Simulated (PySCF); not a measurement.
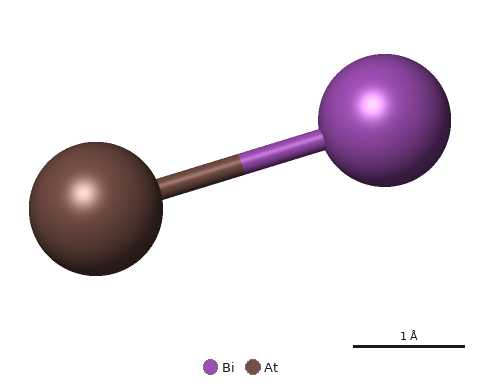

A diatomic species, drawn at its HSE06/def2-SVP (UKS) bond length. The species has charge +1 and is a spin doublet. Singly occupied orbitals: π↑. Program: PySCF 2.14.0; Bi def2-SVP with ECP60, At def2-SVP with ECP60; scalar-relativistic core potentials.

Give the equilibrium distance, the harmonic wavenumber and the dissociation energy to ground-configuration atoms with HSE06/def2-SVP (UKS); MP2/def2-SVP (UHF); SCS-MP2/def2-SVP (UHF); revPBE/def2-SVP (UKS).

The species is BiAt(+).

| level | r_e (Å) | ω_e (cm⁻¹) | D_e (eV) |
| --- | --- | --- | --- |
| HSE06/def2-SVP (UKS) | 2.770 | 177 | 2.89 |
| MP2/def2-SVP (UHF) | 2.780 | 179 | 2.32 |
| SCS-MP2/def2-SVP (UHF) | 2.785 | 180 | 2.16 |
| revPBE/def2-SVP (UKS) | 2.805 | 166 | 2.96 |

The run warned: the curve is not smooth near the minimum.
